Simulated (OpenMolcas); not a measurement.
## Excited-state calculation of CH$_{2}$SSe (part 1 of 3)

The run: excited-state calculation of CH$_{2}$SSe, SMILES SC=[Se]. Method and program: CASPT2/ANO-RCC-VDZP, DKH2 (OpenMolcas 26.06).

The geometry comes from this level: GFN2-xTB.

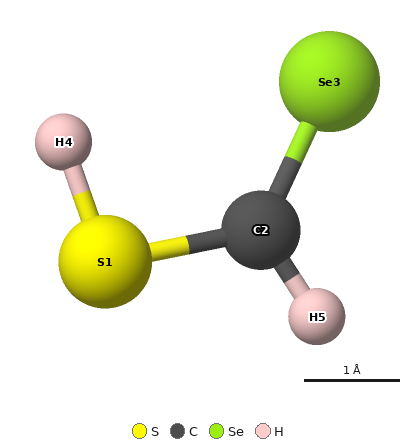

**Figure 1.** The structure as given in the input (ball-and-stick view, seen at a tilt; atoms are numbered from 1 in the order of the input). Bond lengths as drawn: C–H 1.08 Å, C–S 1.72 Å, C–Se 1.76 Å and H–S 1.33 Å.

### The input
```
>>> EXPORT MOLCAS_PRINT=2

&GATEWAY
  BasisSet
  S.ANO-RCC-VDZP....
  S1 -1.266710 0.394990 -0.165010 angstrom
  End of Basis
  BasisSet
  C.ANO-RCC-VDZP....
  C2 0.184220 -0.359340 0.369740 angstrom
  End of Basis
  BasisSet
  Se.ANO-RCC-VDZP....
  Se3 1.811130 -0.133000 -0.265230 angstrom
  End of Basis
  BasisSet
  H.ANO-RCC-VDZP....
  H4 -0.719750 1.133840 -1.132710 angstrom
  H5 -0.008880 -1.036500 1.193220 angstrom
  End of Basis

&SEWARD
  Relativistic = R02E00

&RASSCF
  FileOrb = $CurrDir/step2.RasOrb
  Spin = 1
  Nactel = 4 0 0
  Inactive = 27
  Ras2 = 4
  CIRoot = 2 2 1
  OrbListing = Few
  OrbAppear = Compact

&CASPT2
  Multistate = all
  NoMultistate
  IPEA = 0.15
  Sig2 = 0.3
  Properties
```

Run as:
```bash
export MOLCAS_MEM=1860
pymolcas step8.input > step8.log
```

### Output
```
--- Start Module: gateway ---

                                              &GATEWAY

                       available to each process: 1.9 GB of memory, 1 thread

++    Symmetry information:
      ---------------------

                    Character Table for C1

                             E
                    a        1  x, y, xy, Rz, z, xz, Ry, yz, Rx, I
--

++    Basis set information:
      ----------------------

      Basis set label: S.ANO-RCC...4S3P1D.

      Electronic valence basis set:
      ------------------
      Associated Effective Charge  16.000000 au
      Associated Actual Charge     16.000000 au
      Nuclear Model: Point charge

      Shell  nPrim  nBasis  Cartesian Spherical Contaminant
         s      17       4        X
         p      12       3        X
         d       5       1                 X

      Basis set label: C.ANO-RCC...3S2P1D.

      Electronic valence basis set:
      ------------------
      Associated Effective Charge   6.000000 au
      Associated Actual Charge      6.000000 au
      Nuclear Model: Point charge

      Shell  nPrim  nBasis  Cartesian Spherical Contaminant
         s      14       3        X
         p       9       2        X
         d       4       1                 X

      Basis set label: SE.ANO-RCC...5S4P2D.

      Electronic valence basis set:
      ------------------
      Associated Effective Charge  34.000000 au
      Associated Actual Charge     34.000000 au
      Nuclear Model: Point charge

      Shell  nPrim  nBasis  Cartesian Spherical Contaminant
         s      20       5        X
         p      17       4        X
         d      11       2                 X

      Basis set label: H.ANO-RCC...2S1P.

      Electronic valence basis set:
      ------------------
      Associated Effective Charge   1.000000 au
      Associated Actual Charge      1.000000 au
      Nuclear Model: Point charge

      Shell  nPrim  nBasis  Cartesian Spherical Contaminant
         s       8       2        X
         p       4       1        X
--

++    Molecular structure info:
      -------------------------

                    ************************************************
                    **** Cartesian Coordinates / bohr, angstrom ****
                    ************************************************

     Center  Label                x              y              z                     x              y              z
        1      S1              -2.393735       0.746423      -0.311824             -1.266710       0.394990      -0.165010
        2      C2               0.348125      -0.679054       0.698707              0.184220      -0.359340       0.369740
        3      SE3              3.422540      -0.251334      -0.501212              1.811130      -0.133000      -0.265230
        4      H4              -1.360130       2.142647      -2.140512             -0.719750       1.133840      -1.132710
        5      H5              -0.016781      -1.958701       2.254859             -0.008880      -1.036500       1.193220

                    ***************************************
                    *    InterNuclear Distances / bohr    *
                    ***************************************

               1 S1            2 C2            3 SE3           4 H4            5 H5
    1 S1       0.000000
    2 C2       3.251301        0.000000
    3 SE3      5.904273        3.327878        0.000000
    4 H4       2.522277        4.352160        5.593959        0.000000
    5 H5       4.422156        2.047501        4.726516        6.159946        0.000000

                    *******************************************
                    *    InterNuclear Distances / angstrom    *
                    *******************************************

               1 S1            2 C2            3 SE3           4 H4            5 H5
    1 S1       0.000000
    2 C2       1.720514        0.000000
    3 SE3      3.124407        1.761037        0.000000
    4 H4       1.334731        2.303064        2.960196        0.000000
    5 H5       2.340104        1.083491        2.501165        3.259703        0.000000
--

            Nuclear Potential Energy            210.66805454 au

--- Stop Module: gateway /rc=_RC_ALL_IS_WELL_ ---

--- Start Module: seward ---

                                              &SEWARD

                       available to each process: 1.9 GB of memory, 1 thread

               SEWARD will generate:
                  Multipole Moment integrals up to order  2
                  Kinetic Energy integrals
                  Nuclear Attraction integrals (point charge)
                  One-Electron Hamiltonian integrals
                  Velocity integrals
                  Relativistic Douglas-Kroll-Hess integrals:
                    - Parametrization         : EXP
                    - DKH order of Hamiltonian: 2
                    - DKH order of Properties : 0
                         - multipole moment operators
                         - electric potential operators
                         - contact operators
                  Orbital angular momentum around (  1.5867  -0.0332  -0.3298 )
                  Velocity quadrupole around (  1.5867  -0.0332  -0.3298 )
                  Atomic mean-field integrals
                  Two-Electron Repulsion integrals

                   Integrals are discarded if absolute value <: 1.00E-14
                   Integral cutoff threshold is set to       <: 1.00E-16

            Nuclear Potential Energy            210.66805454 au

      Basis set specifications :
      Symmetry species         a
      Basis functions           69

--- Stop Module: seward /rc=_RC_ALL_IS_WELL_ ---
--- Module seward spent 7 seconds ---

--- Start Module: rasscf ---

                                              &RASSCF

                       available to each process: 1.9 GB of memory, 1 thread

      Header of the ONEINT file:
      --------------------------

      OrdInt status: non-squared

      Cartesian coordinates in angstrom:
      -----------------------------------------------------
      No.  Label        X            Y            Z
      -----------------------------------------------------
       1   S1        -1.26671000   0.39499000  -0.16501000
       2   C2         0.18422000  -0.35934000   0.36974000
       3   SE3        1.81113000  -0.13300000  -0.26523000
       4   H4        -0.71975000   1.13384000  -1.13271000
       5   H5        -0.00888000  -1.03650000   1.19322000
      -----------------------------------------------------
      Nuclear repulsion energy =  210.66805454

++    Wave function specifications:
      -----------------------------

      Number of closed shell electrons          54
      Number of electrons in active shells       4
      Max number of holes in RAS1 space          0
      Max nr of electrons in RAS3 space          0
      Number of inactive orbitals               27
      Number of active orbitals                  4
      Number of secondary orbitals              38
      Spin quantum number                      0.0
      State symmetry                             1
--

++    Orbital specifications:
      -----------------------

      Symmetry species                           1
                                                 a
      Frozen orbitals                            0
      Inactive orbitals                         27
      Active orbitals                            4
      RAS1 orbitals                              0
      RAS2 orbitals                              4
      RAS3 orbitals                              0
      Secondary orbitals                        38
      Deleted orbitals                           0
      Number of basis functions                 69
--

++    CI expansion specifications:
      ----------------------------

      Number of CSFs                            20
      Number of spin combinations               21
      Number of determinants                    36
      Number of root(s) required                 2
      Root chosen for geometry opt.              2
      CI roots used                              1     2
      weights                                0.500 0.500
      highest root included in the CI            2
      max. size of the explicit Hamiltonian     20
--

++    Optimization specifications:
      ----------------------------

      RASSCF algorithm: Conventional
      Maximum number of macro iterations       200
      Maximum number of SX iterations          100
      Threshold for RASSCF energy            1.000E-08
      Threshold for max MO rotation          1.000E-01
      Threshold for max BLB element          1.000E-04
      Level shift parameter                  5.000E-01
      Make Quasi-Newton update
--

      The MO-coefficients are taken from the file:
      step2.RasOrb
      Title: RASSCF average (pseudo-natural) orbitals

      Total molecular charge    0.00

      ************************************************************************************************************************
      *                                            Wave function control section                                             *
      ************************************************************************************************************************

                                         RASSCF iterations: Energy and convergence statistics
                                         ----------------------------------------------------

          iter iter root      energy       change     param      element    value   shift minimum  type update hh:mm:ss
 Nr of preliminary CI iterations:   1
      Total energies have been shifted. Add                -2000.00 au
        1   1    3    0  -865.63100852    0.00E+00  -2.45E-05   24  42 1  1.90E-06   0.24   0.00    SX    NO    0:00:00
        2   1    3    0  -865.63100852   -1.13E-10  -1.37E-05   26  33 1  9.97E-07   0.24   0.00    SX    NO    0:00:00
        3   1    3    0  -865.63100852   -1.82E-12  -8.71E-06   26  33 1  6.60E-07   0.24   0.00    SX    NO    0:00:00
        4   1    2    0  -865.63100852   -2.73E-12   5.98E-06   26  33 1  3.79E-07   0.24   0.00    SX    NO    0:00:00
      Convergence after  4 iterations
        5   1    2    0  -865.63100852   -1.27E-11   5.98E-06   26  33 1  2.47E-07   0.24   0.00    SX    NO    0:00:00

      ************************************************************************************************************************
                                                      Wave function printout:
                       occupation of active orbitals, and spin coupling of open shells (u,d: Spin up or down)
      ************************************************************************************************************************

      Note: transformation to natural orbitals
      has been made, which may change the order of the CSFs.

      printout of CI-coefficients larger than  0.05 for root  1
      energy=   -2865.672622
      conf/sym  1111     Coeff  Weight
             1  2200  -0.94225 0.88784
             4  u2d0  -0.24212 0.05862
            12  0220   0.21361 0.04563

      printout of CI-coefficients larger than  0.05 for root  2
      energy=   -2865.589395
      conf/sym  1111     Coeff  Weight
             2  2ud0   0.96578 0.93273
             9  ud20  -0.25657 0.06583

      Natural orbitals and occupation numbers for root  1
      sym 1:   1.881023   1.989973   0.119464   0.009541

      Natural orbitals and occupation numbers for root  2
      sym 1:   1.999324   0.999498   1.000534   0.000644

      ************************************************************************************************************************
      *                                                    Final results                                                     *
      ************************************************************************************************************************

++    Final optimization conditions:
      ------------------------------

      Average CI energy                           -2865.63100852
      RASSCF energy for state  2                  -2865.58939463
      Super-CI energy                                -0.00000000
      RASSCF energy change                           -0.00000000
      Max change in MO coefficients               4.887E-06
      Max non-diagonal density matrix element     5.982E-06
      Maximum BLB matrix element                  2.471E-07
      (orbital pair  26,  33 in symmetry   1)
      Norm of electronic gradient            5.770E-02
--

      Final state energy(ies):
      ------------------------

::    RASSCF root number  1 Total energy:  -2865.67262241
::    RASSCF root number  2 Total energy:  -2865.58939463

++    Molecular orbitals:
      -------------------

      Pseudonatural active orbitals and approximate occupation numbers

      MOLECULAR ORBITALS FOR SYMMETRY SPECIES 1: a
```

The OpenMolcas run behind this (5 atoms in its input) needed 12 s on one thread of Arm Neoverse V1. The host was shared with other jobs.
